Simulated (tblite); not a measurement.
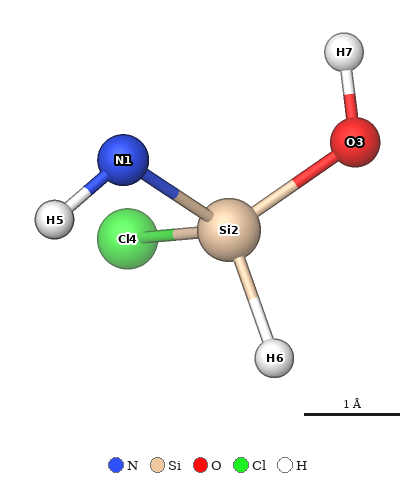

*The input geometry (ball-and-stick view, seen at a tilt; atoms are numbered from 1 in the order of the input).*

Bond lengths as drawn: Cl–Si 2.06 Å, H–N 1.02 Å, H–O 0.96 Å, H–Si 1.47 Å, N–Si 1.74 Å and O–Si 1.62 Å.

# SiNH₃ClO: geometry relaxation (part 1 of 2)

System: SiNH₃ClO, multiplicity 2, SMILES [NH][SiH](O)Cl.
Method: GFN1-xTB, U-SCC (tblite 0.8.0).

The geometry comes from this level: PBE0-D4/def2-TZVP.

Input file (script.py):
```python
"""GFN1-xTB geometry optimisation"""
import json
import numpy as np
from tblite.interface import Calculator
from tblite.interface import symbols_to_numbers
from scipy.optimize import minimize

symbols = list(map(str, np.loadtxt("geom.xyz", skiprows=2, usecols=0, dtype=str, ndmin=1)))
numbers = np.array(symbols_to_numbers(symbols))
positions = np.loadtxt("geom.xyz", skiprows=2, usecols=(1, 2, 3), ndmin=2) / 0.5291772

tb = Calculator("GFN1-xTB", numbers, positions, charge=0, uhf=1)
tb.set("verbosity", 0)
tb.set("accuracy", 0.01)
tb.add("spin-polarization", 1.0)
last, frames, energies, grads = [None], [], [], []

def fun(x):
    tb.update(x.reshape(-1, 3))
    last[0] = tb.singlepoint(last[0])
    return float(last[0].get('energy')), last[0].get('gradient').ravel()

def show(x):
    e, g = fun(x)
    frames.append(x.reshape(-1, 3).tolist())
    energies.append(e)
    grads.append(g.reshape(-1, 3).tolist())
    print(f"{len(energies) - 1:4d} {e:16.9f} {np.abs(g).max():12.3e} {np.linalg.norm(g):12.3e}")

print("step      energy/Eh       max grad     grad norm")
show(positions.ravel())
opt = minimize(fun, positions.ravel(), jac=True, method="BFGS", callback=show, options={"gtol": 3e-05, "maxiter": 500})
print("converged:", opt.success, "-", opt.message)
fun(opt.x)
res = last[0]
final = opt.x.reshape(-1, 3)
print("final geometry (angstrom)")
for s, p in zip(symbols, final * 0.529177210903):
    print(f"{s:<2} {p[0]:12.6f} {p[1]:12.6f} {p[2]:12.6f}")
print(f"Energy: {res.get('energy') * 627.5095:.8f} kcal/mol")
eps = np.atleast_2d(res.get("orbital-energies")) * 27.211386
occ = np.atleast_2d(res.get("orbital-occupations"))
filled = occ.sum(axis=0) if eps.shape[0] == 1 else occ[0]
homo = np.nonzero(filled > 0.5)[0].max()
print("  MO   occupation   energy/eV")
for i in range(max(0, homo - 4), min(eps.shape[1], homo + 5)):
    print(f"{i + 1:4d} {filled[i]:10.4f} {eps[0, i]:12.4f}")
mu = res.get("dipole") * 2.541746
print(f"dipole: {np.linalg.norm(mu):.4f} D, components " + " ".join(f"{c:.4f}" for c in mu))
q = res.get("charges")
print("Charges:", " ".join(f"{s}{i + 1}={c:+.4f}" for i, (s, c) in enumerate(zip(symbols, q))))
out = {k: np.asarray(res.get(k)).tolist() for k in ("energy", "gradient", "charges", "dipole", "orbital-energies", "orbital-occupations")}
out.update(symbols=symbols, positions=(positions * 0.529177210903).tolist(), final=final.tolist(), frames=frames, step_energies=energies, grads=grads, success=bool(opt.success))
json.dump(out, open("results.json", "w"))
```

File geom.xyz:
```
7

N     -0.309900     1.111500    -0.879100
Si    -0.073900    -0.114300     0.330400
O      1.465600    -0.630300     0.304800
Cl    -1.390000    -1.593900    -0.221000
H     -1.151500     1.677300    -0.756300
H     -0.348600     0.280200     1.724700
H      1.869600    -0.798400    -0.549200
```

Run on 1 thread of Intel Xeon @ 2.70GHz, 189 GiB of memory available, shared host.

Run as:
```bash
python script.py
```

What the program printed:
```
step      energy/Eh       max grad     grad norm
   0    -15.722375563    1.289e-02    3.485e-02
   1    -15.723454040    1.120e-02    2.865e-02
   2    -15.725251424    1.170e-02    2.262e-02
   3    -15.727249692    1.706e-02    2.811e-02
   4    -15.728089806    1.710e-02    2.799e-02
   5    -15.729611829    1.407e-02    2.655e-02
   6    -15.732062022    1.534e-02    3.079e-02
   7    -15.733990135    2.405e-02    4.720e-02
   8    -15.734907424    8.592e-03    1.784e-02
   9    -15.735326431    7.976e-03    1.384e-02
  10    -15.735845157    9.060e-03    1.458e-02
  11    -15.736199233    1.334e-02    1.756e-02
  12    -15.736775297    1.477e-02    1.829e-02
  13    -15.737512040    9.387e-03    1.296e-02
  14    -15.737679102    3.062e-03    6.065e-03
  15    -15.737717987    1.721e-03    3.261e-03
  16    -15.737734958    1.615e-03    3.266e-03
  17    -15.737748999    1.915e-03    4.658e-03
  18    -15.737770947    2.043e-03    4.398e-03
  19    -15.737808197    2.574e-03    4.213e-03
  20    -15.737862485    2.496e-03    3.804e-03
  21    -15.737891574    1.512e-03    3.415e-03
  22    -15.737906177    1.261e-03    3.173e-03
  23    -15.737929070    1.760e-03    3.462e-03
  24    -15.737960022    2.182e-03    4.659e-03
  25    -15.737988968    2.496e-03    4.795e-03
  26    -15.738013805    1.600e-03    3.157e-03
  27    -15.738022560    5.273e-04    1.444e-03
  28    -15.738025434    4.297e-04    1.100e-03
  29    -15.738027579    4.687e-04    1.320e-03
  30    -15.738030756    7.942e-04    1.555e-03
  31    -15.738035027    9.538e-04    1.622e-03
  32    -15.738039546    6.767e-04    1.239e-03
  33    -15.738042458    3.824e-04    7.355e-04
  34    -15.738043487    3.418e-04    5.933e-04
  35    -15.738043740    1.321e-04    2.829e-04
  36    -15.738043830    1.018e-04    2.298e-04
  37    -15.738043900    8.641e-05    1.959e-04
  38    -15.738044006    1.484e-04    2.271e-04
  39    -15.738044136    1.583e-04    2.558e-04
  40    -15.738044254    1.274e-04    1.975e-04
  41    -15.738044301    5.598e-05    8.421e-05
  42    -15.738044310    2.328e-05    5.014e-05
converged: True - Optimization terminated successfully.
final geometry (angstrom)
N     -0.589571     1.105039    -0.740137
Si    -0.144541    -0.152373     0.300170
O      1.359205    -0.613872     0.003326
Cl    -1.480611    -1.614091    -0.135041
H     -1.137666     1.921125    -0.940570
H     -0.182918     0.153792     1.704425
H      2.237402    -0.867520    -0.237873
Energy: -9875.77231606 kcal/mol
  MO   occupation   energy/eV
   9     1.0000     -12.8899
  10     1.0000     -12.5755
  11     1.0000     -12.3412
  12     1.0000     -11.6160
  13     1.0000     -11.4029
  14     0.0000      -3.4268
  15     0.0000      -2.9527
  16     0.0000      -2.6370
  17     0.0000      -1.9789
dipole: 2.0600 D, components 1.7430 1.0923 -0.1121
Charges: N1=-0.3476 Si2=+0.4366 O3=-0.4948 Cl4=-0.1082 H5=+0.2099 H6=-0.0588 H7=+0.3629
```

Trajectory as extended XYZ (Å, eV, eV/Å), 43 frames, from step=0 to step=42:
```
7
Properties=species:S:1:pos:R:3:forces:R:3 step=0 energy=-427.82763
N    -0.3099    1.1115   -0.8791   -0.6253  -0.2048   0.6145
Si   -0.0739   -0.1143    0.3304   -0.3568  -0.0664   0.5777
O     1.4656   -0.6303    0.3048   -0.2981   0.0485  -0.6629
Cl   -1.3900   -1.5939   -0.2210    0.2908   0.3690   0.0843
H    -1.1515    1.6773   -0.7563    0.3015   0.1826  -0.4440
H    -0.3486    0.2802    1.7247    0.2291  -0.2130  -0.5949
H     1.8696   -0.7984   -0.5492    0.4588  -0.1158   0.4253
7
Properties=species:S:1:pos:R:3:forces:R:3 step=1 energy=-427.85698
N    -0.3163    1.1094   -0.8728   -0.4168  -0.3263   0.5760
Si   -0.0776   -0.1150    0.3363   -0.2278  -0.0547   0.3770
O     1.4625   -0.6298    0.2980   -0.4275   0.1070  -0.3821
Cl   -1.3870   -1.5901   -0.2201    0.2111   0.2868   0.0673
H    -1.1484    1.6792   -0.7609    0.0942   0.3181  -0.4093
H    -0.3462    0.2780    1.7186    0.2014  -0.1707  -0.4063
H     1.8743   -0.7996   -0.5448    0.5654  -0.1602   0.1775
7
Properties=species:S:1:pos:R:3:forces:R:3 step=2 energy=-427.90589
N    -0.3287    1.1016   -0.8573   -0.2284  -0.3530   0.4565
Si   -0.0844   -0.1165    0.3476   -0.0659  -0.0407   0.0269
O     1.4521   -0.6274    0.2861   -0.3675   0.1018  -0.1922
Cl   -1.3809   -1.5820   -0.2182    0.0289   0.0986   0.0234
H    -1.1445    1.6867   -0.7719   -0.1065   0.4450  -0.3715
H    -0.3407    0.2732    1.7066    0.1378  -0.0758   0.0063
H     1.8885   -0.8035   -0.5385    0.6016  -0.1759   0.0505
7
Properties=species:S:1:pos:R:3:forces:R:3 step=3 energy=-427.96027
N    -0.3557    1.0815   -0.8212   -0.2553   0.0086   0.1120
Si   -0.0978   -0.1200    0.3670    0.2166  -0.0909  -0.5517
O     1.4279   -0.6216    0.2599    0.0278  -0.0123  -0.1333
Cl   -1.3703   -1.5664   -0.2146   -0.3726  -0.3222  -0.0814
H    -1.1396    1.7089   -0.7991   -0.1334   0.4299  -0.3338
H    -0.3285    0.2636    1.6873    0.0134   0.1262   0.8771
H     1.9254   -0.8138   -0.5250    0.5035  -0.1394   0.1109
7
Properties=species:S:1:pos:R:3:forces:R:3 step=4 energy=-427.98313
N    -0.3683    1.0758   -0.8083   -0.2908   0.1752  -0.0388
Si   -0.1002   -0.1223    0.3682    0.1854  -0.0915  -0.4317
O     1.4209   -0.6201    0.2488    0.1623  -0.0517  -0.1193
Cl   -1.3707   -1.5646   -0.2143   -0.4467  -0.4037  -0.0962
H    -1.1384    1.7200   -0.8116   -0.1117   0.3942  -0.3130
H    -0.3242    0.2617    1.6899    0.0240   0.1085   0.8794
H     1.9422   -0.8184   -0.5183    0.4775  -0.1309   0.1195
7
Properties=species:S:1:pos:R:3:forces:R:3 step=5 energy=-428.02454
N    -0.3906    1.0697   -0.7894   -0.3329   0.3863  -0.2261
Si   -0.1033   -0.1264    0.3687    0.0880  -0.0827  -0.1687
O     1.4123   -0.6185    0.2304    0.3336  -0.1023  -0.1330
Cl   -1.3747   -1.5650   -0.2145   -0.4883  -0.4547  -0.0887
H    -1.1369    1.7397   -0.8334   -0.0721   0.3251  -0.2700
H    -0.3172    0.2592    1.6993    0.0636   0.0362   0.7237
H     1.9718   -0.8266   -0.5068    0.4081  -0.1079   0.1628
7
Properties=species:S:1:pos:R:3:forces:R:3 step=6 energy=-428.09122
N    -0.4364    1.0622   -0.7561   -0.4902   0.7888  -0.4757
Si   -0.1097   -0.1350    0.3710   -0.0459  -0.0712   0.1839
O     1.3992   -0.6164    0.1939    0.6560  -0.2024  -0.2933
Cl   -1.3862   -1.5694   -0.2153   -0.4779  -0.4637  -0.0350
H    -1.1343    1.7799   -0.8770    0.1145   0.0577  -0.1494
H    -0.3027    0.2536    1.7211    0.1311  -0.1017   0.3871
H     2.0314   -0.8428   -0.4832    0.1124  -0.0074   0.3824
7
Properties=species:S:1:pos:R:3:forces:R:3 step=7 energy=-428.14368
N    -0.5128    1.0615   -0.7115   -0.6760   1.2369  -0.6273
Si   -0.1185   -0.1491    0.3736   -0.1475   0.0159   0.4189
O     1.3881   -0.6160    0.1343    1.0288  -0.3187  -0.5518
Cl   -1.4111   -1.5830   -0.2169   -0.2874  -0.3119   0.1072
H    -1.1295    1.8423   -0.9456    0.4540  -0.5349   0.1502
H    -0.2788    0.2440    1.7618    0.2133  -0.3088  -0.2406
H     2.1238   -0.8677   -0.4415   -0.5852   0.2214   0.7435
7
Properties=species:S:1:pos:R:3:forces:R:3 step=8 energy=-428.16864
N    -0.5140    1.0736   -0.7214   -0.1495   0.3687  -0.2049
Si   -0.1152   -0.1487    0.3686   -0.1578   0.1025   0.3015
O     1.3994   -0.6191    0.1348    0.1053  -0.0105  -0.0692
Cl   -1.4175   -1.5900   -0.2169   -0.1092  -0.1223   0.1555
H    -1.1288    1.8377   -0.9416    0.0407   0.0006  -0.0091
H    -0.2791    0.2439    1.7690    0.2372  -0.3491  -0.4418
H     2.1164   -0.8653   -0.4383    0.0332   0.0100   0.2680
7
Properties=species:S:1:pos:R:3:forces:R:3 step=9 energy=-428.18005
N    -0.5329    1.0787   -0.7140   -0.0211   0.1677  -0.0640
Si   -0.1186   -0.1504    0.3721   -0.0904   0.1227   0.0339
O     1.3988   -0.6192    0.1206   -0.0430   0.0405  -0.0276
Cl   -1.4240   -1.5943   -0.2149   -0.0408  -0.0563   0.1916
H    -1.1269    1.8503   -0.9560   -0.0033   0.0278   0.0065
H    -0.2707    0.2371    1.7719    0.2249  -0.3310  -0.4102
H     2.1357   -0.8701   -0.4253   -0.0263   0.0287   0.2696
7
Properties=species:S:1:pos:R:3:forces:R:3 step=10 energy=-428.19416
N    -0.5600    1.0864   -0.7022    0.0896  -0.0076   0.0804
Si   -0.1253   -0.1504    0.3772    0.0529   0.0730  -0.4659
O     1.3951   -0.6181    0.0994   -0.1800   0.0898   0.0107
Cl   -1.4322   -1.5995   -0.2082    0.0219   0.0094   0.2227
H    -1.1243    1.8690   -0.9767   -0.0162   0.0082   0.0404
H    -0.2545    0.2212    1.7668    0.1802  -0.2403  -0.1749
H     2.1625   -0.8765   -0.4019   -0.1483   0.0676   0.2867
7
Properties=species:S:1:pos:R:3:forces:R:3 step=11 energy=-428.20380
N    -0.5731    1.0929   -0.6968    0.1640  -0.1296   0.1456
Si   -0.1287   -0.1488    0.3750    0.0949   0.0153  -0.6860
O     1.3918   -0.6164    0.0888   -0.2719   0.1239   0.0575
Cl   -1.4368   -1.6028   -0.2008    0.0456   0.0423   0.2174
H    -1.1229    1.8781   -0.9863   -0.0589   0.0569   0.0310
H    -0.2424    0.2077    1.7590    0.1442  -0.1650   0.0009
H     2.1736   -0.8786   -0.3847   -0.1178   0.0562   0.2335
7
Properties=species:S:1:pos:R:3:forces:R:3 step=12 energy=-428.21947
N    -0.5930    1.1034   -0.6879    0.1855  -0.1676   0.1510
Si   -0.1335   -0.1466    0.3644    0.0793  -0.0573  -0.7594
O     1.3847   -0.6128    0.0722   -0.2178   0.1098   0.0374
Cl   -1.4447   -1.6086   -0.1867    0.0661   0.0771   0.1860
H    -1.1213    1.8935   -1.0014   -0.0622   0.0499   0.0396
H    -0.2215    0.1846    1.7482    0.0929  -0.0749   0.1485
H     2.1906   -0.8814   -0.3544   -0.1438   0.0630   0.1969
7
Properties=species:S:1:pos:R:3:forces:R:3 step=13 energy=-428.23952
N    -0.6169    1.1216   -0.6779    0.1798  -0.1843   0.0948
Si   -0.1400   -0.1426    0.3360   -0.0067  -0.1518  -0.4827
O     1.3734   -0.6058    0.0505   -0.0841   0.0664  -0.0271
Cl   -1.4563   -1.6178   -0.1603    0.0657   0.1039   0.0918
H    -1.1201    1.9141   -1.0195   -0.0847   0.0871   0.0205
H    -0.1870    0.1452    1.7294    0.0086   0.0396   0.2076
H     2.2081   -0.8827   -0.3039   -0.0788   0.0390   0.0950
7
Properties=species:S:1:pos:R:3:forces:R:3 step=14 energy=-428.24406
N    -0.6206    1.1263   -0.6758    0.0932  -0.0522  -0.0112
Si   -0.1421   -0.1428    0.3220   -0.0154  -0.1569  -0.1575
O     1.3701   -0.6031    0.0447   -0.0769   0.0583  -0.0406
Cl   -1.4593   -1.6199   -0.1510    0.0294   0.0700   0.0395
H    -1.1208    1.9202   -1.0233   -0.0411   0.0277   0.0421
H    -0.1765    0.1333    1.7252   -0.0179   0.0500   0.0938
H     2.2104   -0.8820   -0.2875    0.0286   0.0031   0.0338
7
Properties=species:S:1:pos:R:3:forces:R:3 step=15 energy=-428.24512
N    -0.6191    1.1267   -0.6764    0.0586  -0.0067  -0.0471
Si   -0.1425   -0.1449    0.3176   -0.0318  -0.0885  -0.0008
O     1.3690   -0.6019    0.0439   -0.0182   0.0331  -0.0586
Cl   -1.4593   -1.6193   -0.1490   -0.0098   0.0242   0.0163
H    -1.1214    1.9207   -1.0225   -0.0213   0.0026   0.0527
H    -0.1755    0.1323    1.7257   -0.0212   0.0365   0.0108
H     2.2100   -0.8816   -0.2849    0.0438  -0.0011   0.0268
7
Properties=species:S:1:pos:R:3:forces:R:3 step=16 energy=-428.24559
N    -0.6150    1.1256   -0.6785    0.0481  -0.0052  -0.0537
Si   -0.1425   -0.1469    0.3169   -0.0274  -0.0226   0.0612
O     1.3690   -0.6014    0.0449   -0.0244   0.0290  -0.0502
Cl   -1.4584   -1.6180   -0.1494   -0.0428  -0.0156   0.0044
H    -1.1222    1.9189   -1.0194   -0.0194   0.0059   0.0514
H    -0.1775    0.1347    1.7265   -0.0172   0.0216  -0.0284
H     2.2080   -0.8809   -0.2867    0.0830  -0.0131   0.0153
7
Properties=species:S:1:pos:R:3:forces:R:3 step=17 energy=-428.24597
N    -0.6130    1.1248   -0.6797    0.0157   0.0266  -0.0666
Si   -0.1434   -0.1496    0.3165   -0.0227   0.0575   0.0985
O     1.3681   -0.6002    0.0428    0.0921  -0.0189  -0.0843
Cl   -1.4590   -1.6174   -0.1491   -0.0703  -0.0514  -0.0044
H    -1.1229    1.9193   -1.0178    0.0119  -0.0396   0.0726
H    -0.1785    0.1364    1.7277   -0.0150   0.0064  -0.0672
H     2.2101   -0.8811   -0.2860   -0.0118   0.0193   0.0514
7
Properties=species:S:1:pos:R:3:forces:R:3 step=18 energy=-428.24656
N    -0.6070    1.1236   -0.6837    0.0180  -0.0094  -0.0516
Si   -0.1439   -0.1513    0.3170   -0.0003   0.1050   0.0911
O     1.3684   -0.5993    0.0431    0.0367  -0.0108  -0.0583
Cl   -1.4592   -1.6167   -0.1493   -0.0858  -0.0711  -0.0097
H    -1.1241    1.9167   -1.0124    0.0006  -0.0129   0.0611
H    -0.1813    0.1393    1.7273   -0.0108  -0.0032  -0.0666
H     2.2083   -0.8802   -0.2877    0.0416   0.0024   0.0339
7
Properties=species:S:1:pos:R:3:forces:R:3 step=19 energy=-428.24758
N    -0.6002    1.1228   -0.6889    0.0087  -0.0432  -0.0362
Si   -0.1451   -0.1530    0.3172    0.0288   0.1324   0.0524
O     1.3682   -0.5974    0.0405   -0.0055  -0.0129  -0.0366
Cl   -1.4615   -1.6171   -0.1482   -0.0805  -0.0678  -0.0111
H    -1.1258    1.9149   -1.0057   -0.0031   0.0031   0.0543
H    -0.1832    0.1413    1.7257   -0.0100  -0.0075  -0.0479
H     2.2089   -0.8794   -0.2862    0.0615  -0.0040   0.0251
7
Properties=species:S:1:pos:R:3:forces:R:3 step=20 energy=-428.24905
N    -0.5905    1.1220   -0.6978   -0.0240  -0.0725  -0.0224
Si   -0.1473   -0.1547    0.3160    0.0614   0.1283  -0.0178
O     1.3673   -0.5940    0.0333   -0.0389  -0.0288  -0.0151
Cl   -1.4674   -1.6192   -0.1447   -0.0420  -0.0283  -0.0081
H    -1.1287    1.9136   -0.9949    0.0034   0.0093   0.0499
H    -0.1845    0.1424    1.7218   -0.0134  -0.0060  -0.0079
H     2.2124   -0.8781   -0.2796    0.0535  -0.0020   0.0214
```

The tblite run behind this (7 atoms in its input) took 1.8 s on one thread of Intel Xeon at 2.7 GHz. The machine was shared with other jobs, which can slow a run.
